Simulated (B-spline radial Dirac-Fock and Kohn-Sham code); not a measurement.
Radon (Z = 86). Method: a Dirac–Hartree–Slater potential of the neutral atom, no hole, surface-current nucleus (computed with a B-spline radial atomic code).

A figure with this caption is to be made: «Internal conversion coefficients by shell for magnetic multipoles at a transition energy of 2150 keV (K and L shells).» What will it show?

The shells shown sum to 0.00319 (M1), 0.00772 (M2), 0.0126 (M3), 0.0190 (M4), 0.0276 (M5). The largest bar is K for M1, K for M2, K for M3, K for M4, K for M5.

Here it is:

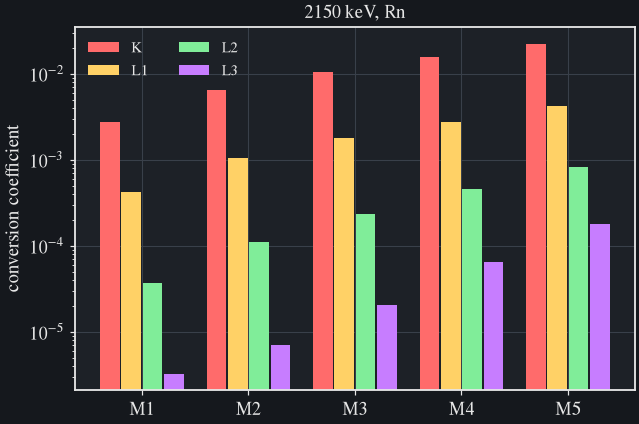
